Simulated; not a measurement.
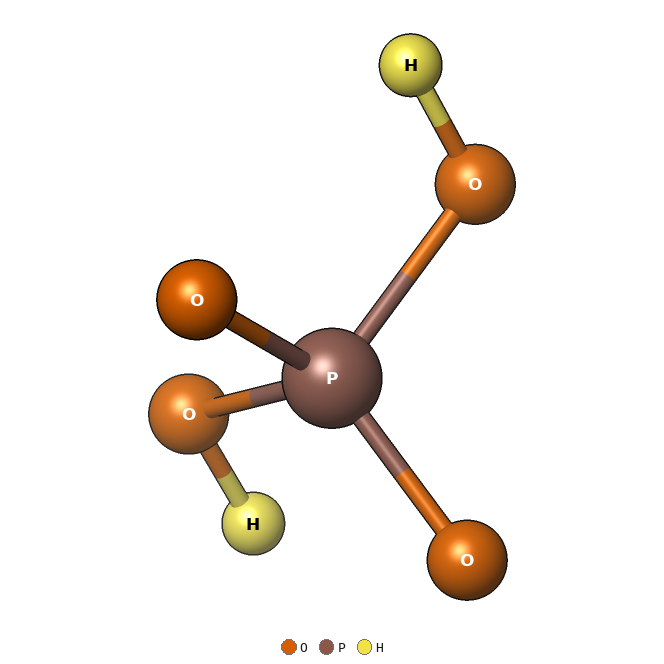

Starting geometry of the run.

The calculation was set up as follows.

```yaml
crystal:
  periodic: [false, false, false]
  atoms:
    - {symbol: O, position_ang: [0.345975, -1.629065, 0.428378]}
    - {symbol: P, position_ang: [-0.184046, -0.355474, -0.124756]}
    - {symbol: O, position_ang: [-1.313210, -0.239257, -1.084126]}
    - {symbol: O, position_ang: [-0.554255, 0.619260, 1.151289]}
    - {symbol: O, position_ang: [1.102304, 0.439358, -0.779742]}
    - {symbol: H, position_ang: [-1.274830, 1.174933, 0.842305]}
    - {symbol: H, position_ang: [1.878051, -0.009745, -0.433337]}
basis:
  gaussian: {orbitals: def2-SVP}
total_charge: -1
hamiltonian: {xc: {name: BLYP}, dispersion: d3bj}
md: {timestep: 1 fs, n_steps: 50, ensemble: nvt_nose_hoover, temperature: 300, initial_velocities: maxwell_boltzmann, seed: 237}
```

Command:

```sh
dft run in.yaml --threads 2 --pin off --events-out ev --progress --plain --max-ram 32768MiB --backend cpu
```

What the program printed (its end):

```
mean field -17502.07346555 eV, -643.1893365274 hartree, gradient 7.5e-5 eV, S^2 0.000000; 1 other end points of the search recorded, 0 dependent functions left out
the calculation of the forces begins
reference -17502.07368644 eV, -643.1893446449 hartree; 25, 25 occupied and 59, 59 virtual orbitals, 895 factors
md step    50: t =    50.00 fs  T =   182.6 K  F+E_penalty+E_count = -17502.37047565 eV  E_kin = 0.117999 eV  conserved = -17502.24942602 eV  (27 SCF iters, 3 dispersion substeps)
Total energy: -17502.37069654 eV, -643.2002595648 hartree
Atom 0 at     0.363257    -1.719173     0.378566 Å, force    -0.079600     1.279281    -0.194884 eV/Å
Atom 1 at    -0.153831    -0.331995    -0.107798 Å, force    -1.685240    -3.361236    -0.972820 eV/Å
Atom 2 at    -1.382480    -0.248345    -1.045619 Å, force     0.463245     0.025805     0.092568 eV/Å
Atom 3 at    -0.576230     0.696893     1.081755 Å, force    -0.943143     1.109911     1.472011 eV/Å
Atom 4 at     1.139609     0.458380    -0.707796 Å, force     2.091535     0.108023    -0.743516 eV/Å
Atom 5 at    -1.526491     0.784257     0.799155 Å, force     0.502441     0.163959     0.313159 eV/Å
Atom 6 at     1.783105    -0.300205    -0.770144 Å, force    -0.349237     0.674258     0.033481 eV/Å
Dipole moment:     0.253748     0.364728     0.095703 e Å
```

The run converged.

The run behind this (7 atoms in its input) needed 55 s of wall time on 2 threads of AMD EPYC 7R13. The host was shared, so the time is rough. The program was a development build.
